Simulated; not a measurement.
Run report: LuPt₃, single-point calculation

LuPt₃ (Pm-3m, 4 atoms in the cell), computed with DFT PBE, scalar-relativistic, plane waves, PAW, no spin polarisation.

It belongs to a series of runs on one base structure; here: bands on a fine mesh, Fermi surface. Figures and captions count atoms from 1; the log counts them from 0 in places.

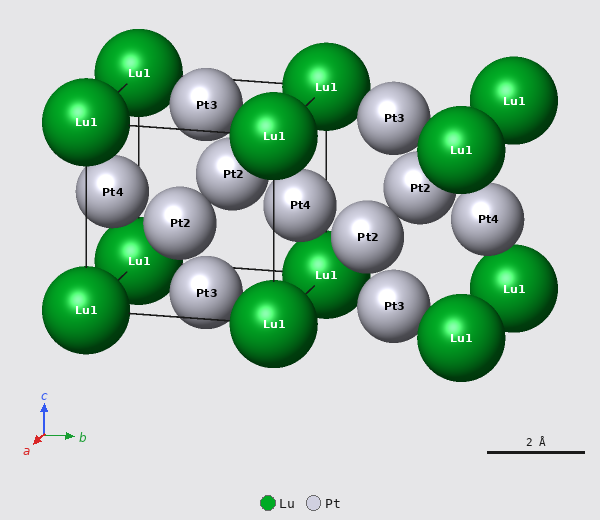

Figure 1. The structure (spheres-only view of the cell of the calculation, repeated 1 × 2 × 1, seen slightly off an axis; atoms are numbered from 1 in the order of the input). An atom can appear more than once, as a periodic image.

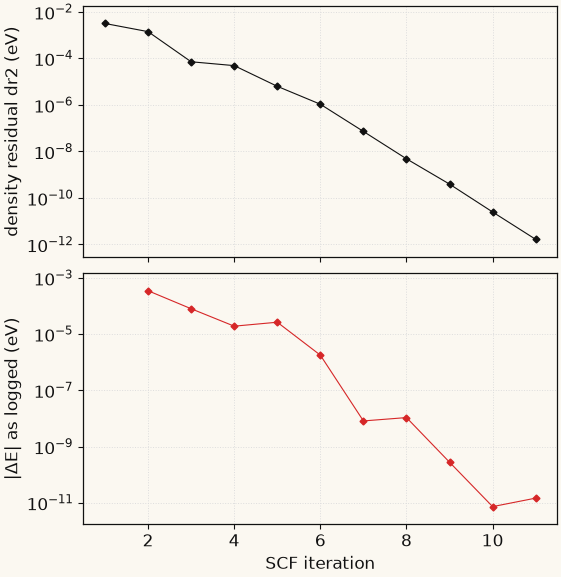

Figure 2. Convergence of the self-consistent field: density residual dr2 and size of the energy change against the SCF iteration. The residual falls at every step.

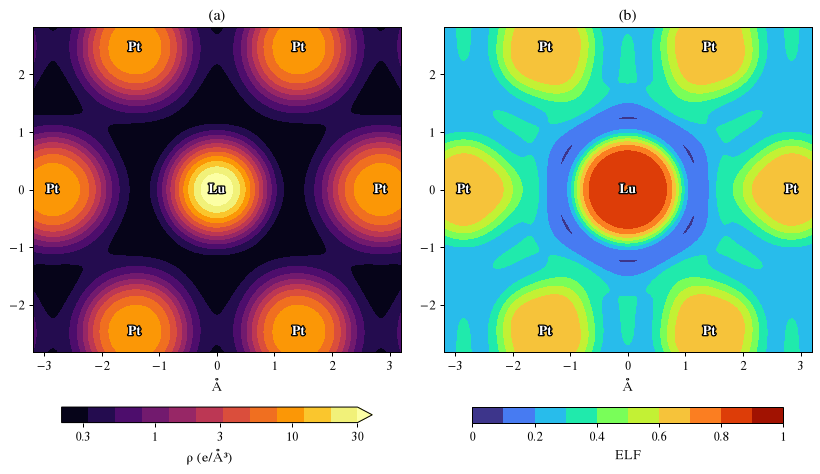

Figure 3. (a) valence electron density; (b) electron localisation function on the (111) plane of the conventional cell. Atoms in the plane: Lu and Pt. Pt–Pt (2.85 Å): the density is about 0.35 e/Å³ at the midpoint; the ELF is about 0.30 at the midpoint (no shared electron pair). Away from the nuclei the density in this plane falls to 0.21 e/Å³ at its lowest. The strong features right at Lu and Pt lie inside the PAW spheres (semicore, d or f shells) and say nothing about bonding. In a PAW calculation such maps are meaningful between the atoms, not at the nuclei.

The input that produced these results follows, with the program's output.

**Input**
```yaml
crystal:
  lattice:
    - [4.0270006643, 0.0, 0.0]
    - [0.0, 4.0270006643, 0.0]
    - [0.0, 0.0, 4.0270006643]
  atoms:
    - { symbol: Lu, position: [0.0, 0.0, 0.0] }
    - { symbol: Pt, position: [0.0, 0.5, 0.5] }
    - { symbol: Pt, position: [0.5, 0.5, 0.0] }
    - { symbol: Pt, position: [0.5, 0.0, 0.5] }
basis:
  ecutwfc: 420
  ecutrho_ratio: 4
kpoints:
  mp_grid: { grid: [8, 8, 8] }
hamiltonian:
  xc: pbe
scf:
  occupations: { method: gaussian, width: 0.05 }
output:
  forces: true
  stress: true
  eigenvalues: true
  eigenstates:
    nscf_kmesh: { grid: [12, 12, 12] }
    de_dk: true
    e_range: [-2.5, 2.5]
  write_density: true
  write_potential: true
  elf: true
  volumetric_format: npy
```

Launched with:
```bash
dft run input.yaml --threads 4 --pin off --max-ram 9216MiB --backend cpu --events-out ev --progress --plain --runs-dir out
```

**The program's output**
```
Engine: dft, x86_64-unknown-linux-gnu
Pseudopotentials: kind: paw
Pseudopotential: Lu, paw, valence charge 25, recommended cutoff 420 eV (normal), Lu.paw
Pseudopotential: Pt, paw, valence charge 18, recommended cutoff 420 eV (normal), Pt.paw
Functional definition: PBE
  parameter kappa = 0.804
  parameter beta = 0.06672455060314922
  exchange = pbe_x(kappa = kappa, mu = beta*pi^2/3)
  correlation = pbe_c(beta = beta)
Crystal: 4 atoms, lattice volume = 65.305 Å³
Basis set: ecut = 420 eV, 1309 PW (Γ), exchange–correlation on 54×54×54 points (8 copies of the dense FFT grid, shifted against one another)
Bands: 48, of which v1, the nominal top of the filled ones, is band 40 counted from 1 (39 counted from 0)
Symmetry: 48 space group operations
Space group: Pm-3m (ITA 221), of the structure as read, at distance tolerance 4.0e-5 Å
k-points: 35 of 512
Non-local potential: Lu, projectors of the file, l = 0: 3, l = 1: 2, l = 2: 2, l = 3: 3
Non-local potential: Pt, projectors of the file, l = 0: 3, l = 1: 2, l = 2: 2, l = 3: 1
PAW form: soft (Blöchl's): semilocal exchange-correlation on the pseudo side does not see the compensation charge
PAW one-centre angular grid: Lu, 590 points (default); XC on 64 Gauss nodes
PAW one-centre angular grid: Pt, 590 points (default); XC on 64 Gauss nodes
Initial density: superposition of atomic densities (neutral atoms: chi_scale 0, normalization atom), corrected by the library's trained network
Initial wavefunctions: pseudopotential atomic-orbital guess
Functional: x = pbe(κ = 0.804, μ = 0.2195149727645171), c = pbe(β = 0.06672455060314922)
SCF iter   1: F=—  HF=-52305.471566 eV  |F-HF|=—  |Δ(HF+E_count)|=         —  Δρ=2.60e-3  dr2=3.16e-3  ethr=1.77e-3  ⟨swp⟩=6.6  Hψ=7551  notcnv=0  defer=1
preconditioner: auto → Kerker (q_TF=auto, 2.816 Å⁻¹)  [metal: Δε(μ)=0.008 eV  Ē_g=10.888 eV  σ=0.050 eV  W_gap=0.09  n_scr=26 (ndim 8)  ℏωp=33.5 eV  f_vac=0.000  D(μ)=5.17/eV (n_scr^D=56)]
SCF iter   2: F=—  HF=-52305.471218 eV  |F-HF|=—  |Δ(HF+E_count)|=   3.48e-4  Δρ=1.53e-3  dr2=1.41e-3  ethr=4.01e-6  ⟨swp⟩=3.1  Hψ=4332  notcnv=0  defer=29
SCF iter   3: F=—  HF=-52305.471298 eV  |F-HF|=—  |Δ(HF+E_count)|=   7.96e-5  Δρ=3.09e-4  dr2=7.15e-5  ethr=1.79e-6  ⟨swp⟩=2.0  Hψ=2570  notcnv=0  defer=29
SCF iter   4: F=—  HF=-52305.471317 eV  |F-HF|=—  |Δ(HF+E_count)|=   1.91e-5  Δρ=2.37e-4  dr2=4.88e-5  ethr=9.05e-8  ⟨swp⟩=2.9  Hψ=3331  notcnv=0  defer=29
SCF iter   5: F=—  HF=-52305.471291 eV  |F-HF|=—  |Δ(HF+E_count)|=   2.64e-5  Δρ=9.08e-5  dr2=6.30e-6  ethr=6.18e-8  ⟨swp⟩=2.9  Hψ=3033  notcnv=0  defer=29
SCF iter   6: F=—  HF=-52305.471289 eV  |F-HF|=—  |Δ(HF+E_count)|=   1.78e-6  Δρ=3.47e-5  dr2=1.07e-6  ethr=7.97e-9  ⟨swp⟩=2.2  Hψ=2969  notcnv=0  defer=29
SCF iter   7: F=—  HF=-52305.471289 eV  |F-HF|=—  |Δ(HF+E_count)|=   8.13e-9  Δρ=1.08e-5  dr2=7.24e-8  ethr=1.35e-9  ⟨swp⟩=2.1  Hψ=2850  notcnv=0  defer=29
SCF iter   8: F=—  HF=-52305.471289 eV  |F-HF|=—  |Δ(HF+E_count)|=   1.07e-8  Δρ=3.44e-6  dr2=4.81e-9  ethr=9.16e-11  ⟨swp⟩=2.7  Hψ=3034  notcnv=0  defer=29
SCF iter   9: F=—  HF=-52305.471289 eV  |F-HF|=—  |Δ(HF+E_count)|=  2.76e-10  Δρ=8.38e-7  dr2=3.93e-10  ethr=6.09e-12  ⟨swp⟩=2.0  Hψ=2844  notcnv=0  defer=29
SCF iter  10: F=—  HF=-52305.471289 eV  |F-HF|=—  |Δ(HF+E_count)|=  7.28e-12  Δρ=1.89e-7  dr2=2.49e-11  ethr=1.00e-12  ⟨swp⟩=2.3  Hψ=2744  notcnv=0  defer=29
SCF iter  11: F=-52305.471289 eV  HF=-52305.471289 eV  |F-HF|=1.46e-11  |Δ(HF+E_count)|=  1.46e-11  Δρ=4.96e-8  dr2=1.66e-12  ethr=1.00e-12  ⟨swp⟩=12.6  Hψ=11153  notcnv=0
SCF 1 converged in 11 iterations: F = -52305.471289 eV  dr2 = 1.66e-12
  greatest PAW one-centre occupation: 1.000 electrons in one spin orbital (limit 2), on the Pt atom at site 2 (counted from 0), in its partial waves of l = 0
NSCF: frozen V_eff on 84 k-points
SCF converged after 11 iterations
Free energy (F): -52305.471289 eV
Harris-Foulkes:  -52305.471289 eV  (|F-HF|=1.46e-11)
Internal energy: -52305.465070 eV  (E = F + TS)
E sigma→0 (E₀):  -52305.468179 eV
Entropy (-TS):   -0.006219 eV (-1.555 meV/atom)
Fermi energy:    22.112440 eV
--- Per-component energies (eV) ---
  E_band       = -207.967212
  E_kinetic    = 2342.952923
  E_local      = -10242.386325  (includes V_loc(G=0)·N_el)
  E_nonlocal   = 1174.610646
  E_hartree    = 4104.015256
  E_xc         = -1009.197593
  E_vxc        = -1174.365293  (∫ρ·V_xc dr)
  E_paw        = -35737.604739  (= ΣΔE_a)
  E_vpaw       = -516.810337  (= ΣTr[D̂ρ^β])
  E_aug_tail   = 0.000725  (compensation charges beyond the density's cutoff)
  E_ewald      = -12937.855962
  E_smearing   = -0.006219  (= −TS)
  E_closure    = 0.000000  (closes the sum)
  Σ components = -52305.471289   (vs F -52305.471289, Δ=0.00e0)
--- Forces (eV/Å), atoms counted from 1 ---
  atom   1  Lu    -0.00000000     0.00000000    -0.00000000
  atom   2  Pt     0.00000000     0.00000000     0.00000000
  atom   3  Pt     0.00000000     0.00000000     0.00000000
  atom   4  Pt    -0.00000000    -0.00000000    -0.00000000
  max |Σ_I F_I| component: 7.10e-29 eV/Å
--- Stress (GPa, compression-positive) ---
        8.785200       0.000000       0.000000
        0.000000       8.785200       0.000000
        0.000000       0.000000       8.785200
  P = ⅓ Tr σ = 8.7852 GPa (87.852 kbar)
--- Band table (eV; the first three rows and the last of 35) ---
  k-point 0: bands = ["-76.0151", "-75.9926", "-75.9926", "-32.8061", "-30.3640", "-30.3640", "-30.3640", "-30.2125", "-30.2125", "-30.2125", "-30.1245", "-30.1245", "-30.1245", "-3.5998", "-3.5998", "-3.5998", "13.1587", "16.1124", "16.1626", "16.1626", "16.5914", "16.5914", "16.5914", "18.4200", "18.4200", "18.4200", "18.4319", "18.4319", "18.4319", "18.4369", "19.4235", "19.4235", "19.4235", "21.0973", "21.0973", "22.0533", "22.5416", "22.5416", "22.5416", "24.8815", "24.8815", "24.8815", "26.4953", "26.4953", "29.4737", "29.4737", "29.4737", "32.7766"]
  k-point 1: bands = ["-76.0144", "-75.9933", "-75.9926", "-32.8069", "-30.3589", "-30.3589", "-30.3546", "-30.2139", "-30.2139", "-30.2128", "-30.1333", "-30.1283", "-30.1283", "-3.6165", "-3.6022", "-3.6022", "13.3733", "16.2173", "16.2736", "16.3220", "16.6555", "16.7156", "16.7156", "18.4060", "18.4060", "18.4136", "18.4324", "18.4332", "18.4332", "18.4373", "19.3227", "19.5080", "19.5080", "20.9517", "21.1177", "21.8933", "21.9492", "21.9492", "22.5421", "23.6313", "25.1945", "25.1945", "26.4306", "27.0336", "29.3098", "29.3098", "29.4105", "30.9271"]
  k-point 2: bands = ["-76.0123", "-75.9955", "-75.9926", "-32.8090", "-30.3451", "-30.3451", "-30.3278", "-30.2185", "-30.2185", "-30.2136", "-30.1586", "-30.1375", "-30.1375", "-3.6566", "-3.6080", "-3.6080", "13.9883", "16.4150", "16.6169", "16.7711", "16.8319", "17.0790", "17.0790", "18.3788", "18.3788", "18.3937", "18.4296", "18.4382", "18.4382", "18.4394", "19.0579", "19.6895", "19.6895", "20.5538", "20.9026", "20.9026", "21.1240", "21.4722", "21.7692", "22.5433", "25.2426", "25.2426", "26.2400", "27.1056", "29.2747", "29.4848", "29.6248", "29.6248"]
  k-point 34: bands = ["-76.0001", "-76.0001", "-76.0001", "-32.8027", "-30.4426", "-30.3354", "-30.3354", "-30.3354", "-30.1417", "-30.1417", "-30.1291", "-30.1291", "-30.1291", "-3.6490", "-3.6490", "-3.6490", "15.8071", "15.8071", "15.8071", "16.3833", "18.3955", "18.4241", "18.4241", "18.4241", "18.4368", "18.4368", "18.4368", "18.5859", "18.5859", "18.5859", "19.4191", "19.4191", "19.4191", "19.9661", "19.9661", "21.9042", "22.1176", "22.1176", "22.1176", "23.0878", "23.0878", "23.0878", "25.0416", "25.0416", "25.0416", "28.8226", "28.8226", "31.9845"]
--- Fermi surface from the table of eigenstates, both spin states counted (twice the sheets' area in a run without spin) ---
  How far the three rows differ hints at the mesh's error and does not bound it.
  reading                E - E_F (eV)   area (Å⁻²)  resistivity times mean free path along x, y, z (Ω·m²), under one mean free path over the surface
  by tetrahedra               -0.0422       29.978  1.0198e-15  1.0198e-15  1.0198e-15
  by the states' slopes  not read: the table lacks a row of a band that the level cuts (widen output.eigenstates.e_range, raise output.eigenstates.top_band)
  on every second point       -0.0861       28.973  1.0552e-15  1.0552e-15  1.0552e-15
```

**Summary**

```json
{"quantity": "outcome", "value": "converged"}
{"quantity": "space group (tolerance 0.01 Å)", "value": "Pm-3m (221)"}
{"quantity": "electrons treated", "value": "79"}
{"quantity": "free energy", "value": "−52305.4713 eV"}
{"quantity": "Fermi energy", "value": "22.112 eV"}
{"quantity": "gap on the k-point mesh", "value": "none (metallic)"}
{"quantity": "pressure", "value": "8.79 GPa"}
{"quantity": "largest force (length of the vector)", "value": "under 0.001 eV/Å"}
{"quantity": "hardware", "value": "4 threads of Intel Xeon (Granite Rapids), 32 GiB of memory available, shared host"}
{"quantity": "wall time", "value": "2.6 s (CPU time 9.3 s)"}
{"quantity": "peak memory", "value": "0.55 GiB"}
```

**Remarks**

Spin–orbit coupling is left out, which matters for Pt. The cell is under a pressure of 8.8 GPa at this level, so it is not at its equilibrium volume.
